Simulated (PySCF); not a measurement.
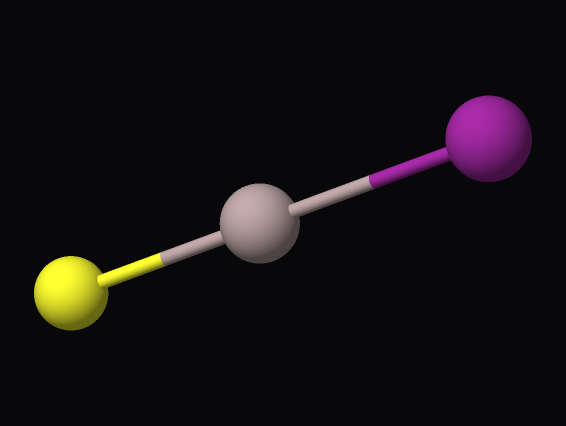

Every bond is drawn as one stick, whatever its order. Colours: aluminium light grey, sulfur yellow, iodine pink.

The computed structure is the end point of a PBE0/def2-TZVP with core potentials optimisation.

Describe the molecule.

Formula AlSI. The point group is C∞v. All atoms lie on one line. Coordination: 1 Al linear.

Timing: the run behind this (3 atoms in its input) took 18 s of wall time on 4 threads (processor not recorded).
